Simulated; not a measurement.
**C$_{3}$FGeN$_{3}$: density, localisation and related maps**

The calculation's input:

```
crystal:
  periodic: [false, false, false]
  atoms:
    - {symbol: N, position_ang: [2.550112, 0.182976, 1.478775]}
    - {symbol: C, position_ang: [1.640256, 0.127359, 0.777561]}
    - {symbol: Ge, position_ang: [0.127454, 0.032800, -0.360035]}
    - {symbol: F, position_ang: [0.656267, 0.214940, -1.970839]}
    - {symbol: C, position_ang: [-1.088538, 1.433295, 0.029366]}
    - {symbol: N, position_ang: [-1.827967, 2.278217, 0.278337]}
    - {symbol: C, position_ang: [-0.723342, -1.653055, -0.199737]}
    - {symbol: N, position_ang: [-1.242043, -2.673532, -0.089228]}
basis:
  gaussian: {orbitals: def2-TZVPP}
hamiltonian: {xc: pbe0, dispersion: d4}
output: {orbitals: {seedname: orbitals}}
```

Run with:

```sh
dft run in.yaml --threads 4 --pin off --events-out ev --progress --plain --max-ram 11315MiB
```

Geometry: PBE0-D4/def2-TZVP.

These are results of RKS PBE0-D4/def2-TZVPP, not measurements.

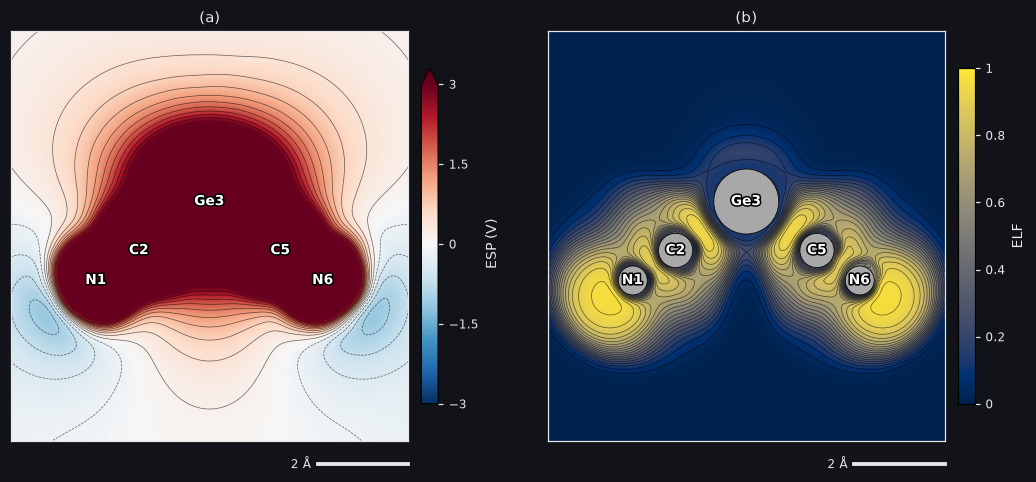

Figure 1. (a) molecular electrostatic potential; (b) electron localisation function on the plane of atoms C2, Ge3 and C5. Grey discs cover the atomic cores in the ELF map.

Q: Describe what can be read from this map.

A:
- The plane passes through N, C and Ge nuclei.
- C–N (1.15 Å): the ELF peaks at about 0.85 between the atoms (a short, multiple covalent bond).
- C–Ge (1.90 Å): the ELF peaks at about 0.95 in the valence shell of C, 0.7 Å from its nucleus, and is about 0.65 at the midpoint.
- The ELF also peaks beside N1 and N6, away from the bonds: lone-pair regions.
- In this plane, outside the dense part of the molecule, the potential is most negative (−1.1 V) near N1 and N6.

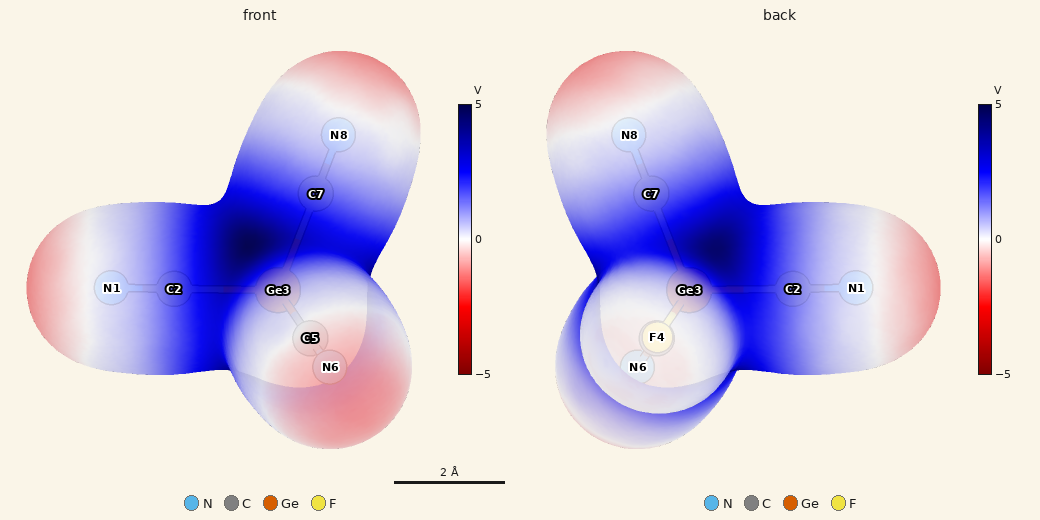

Figure 2. The electrostatic potential painted on the density surface at 0.004 e/bohr³, seen from the front and from behind; red is negative and blue positive.

Q: Which sites attract a positive test charge, and which a negative one?

A: A positive charge is drawn to the negative regions and a negative charge to the positive ones. The most negative region (about −1.1 V) lies over N1, N6 and N8, the most positive (about +4.5 V) over Ge3.

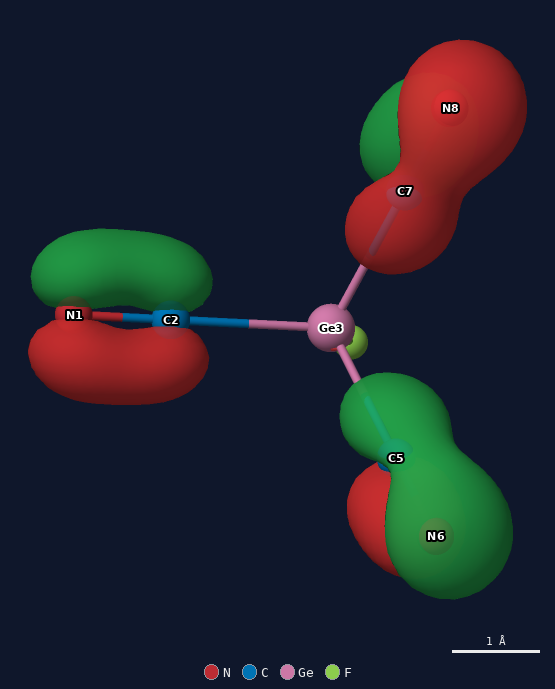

Figure 3. The HOMO−1 at ±0.15 Å⁻³ᐟ² (green and red are the two phases), seen across its widest extent.

Q: Describe this orbital and give its energy.

A: By Hirshfeld shares it lies mainly on N1 (about 20 %), N6 (about 20 %), N8 (about 20 %), C2 (about 15 %), C5 (about 15 %) and C7 (about 15 %). It is one of a degenerate set, so its orientation is arbitrary. Its energy is −11.31 eV.

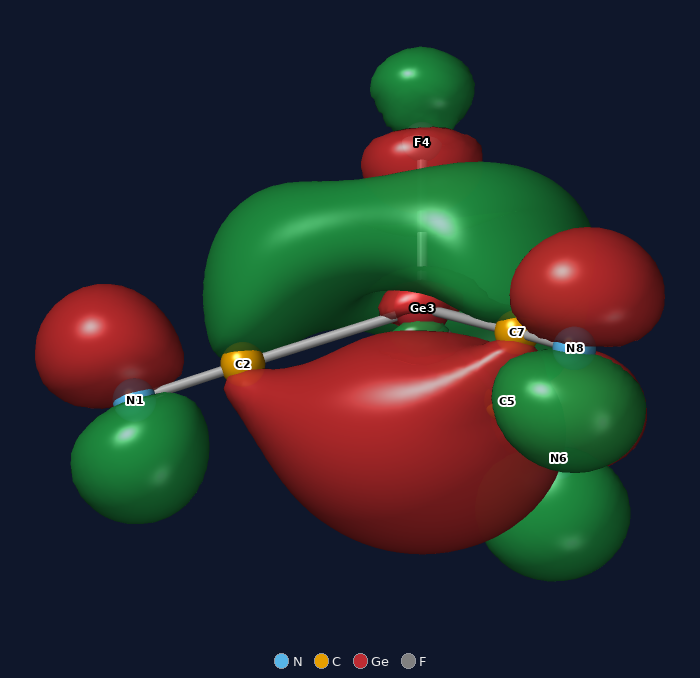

Figure 4. The LUMO at ±0.08 Å⁻³ᐟ² (green and red are the two phases), seen from one side.

Q: Describe this orbital and give its energy.

A: Its weight (Hirshfeld) is mainly on Ge3 (about 30 %), N1 (about 10 %), N6 (about 10 %), N8 (about 10 %), C2 (about 10 %), C5 (about 10 %) and C7 (about 10 %). Its energy is −3.21 eV.

The PBE0-D4/def2-TZVPP single point behind this (8 atoms in its input) took 5.5 s on 4 threads of Arm Neoverse V1. The host was shared, and the program was a development build.
